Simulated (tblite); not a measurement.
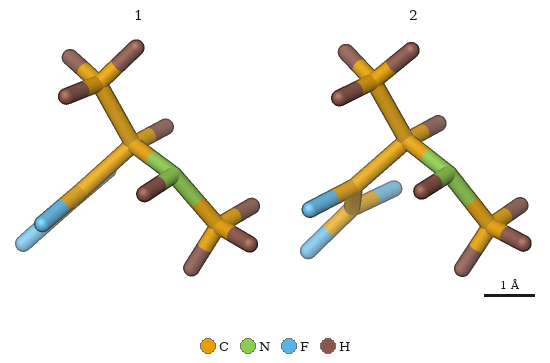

Two geometries of C$_{5}$H$_{8}$F$_{3}$N, drawn at one scale. One is the start of a relaxation, the other its converged end. The picture is a stick view, seen from a free direction.

Level of theory: GFN2-xTB geometry optimisation, gas phase (tblite). 

> Which one is relaxed?

Structure 2 is the relaxed one. After 85 geometry steps the energy has fallen by 0.223 eV. The largest move after the best rigid fit is that of an F atom, 0.44 Å. Largest moves by element: F 0.44 Å, H 0.20 Å, C 0.19 Å, N 0.08 Å. Among the contacts that change: C–N 1.488 → 1.447 Å, C–F 1.356 → 1.330 Å, C–H 1.106 → 1.088 Å, C–C 1.498 → 1.516 Å. Among the angles between lasting bonds that change: F–C–F 119.0° → 110.5°, C–C–F 120.6° → 126.6°, C–N–C 111.7° → 115.2°.
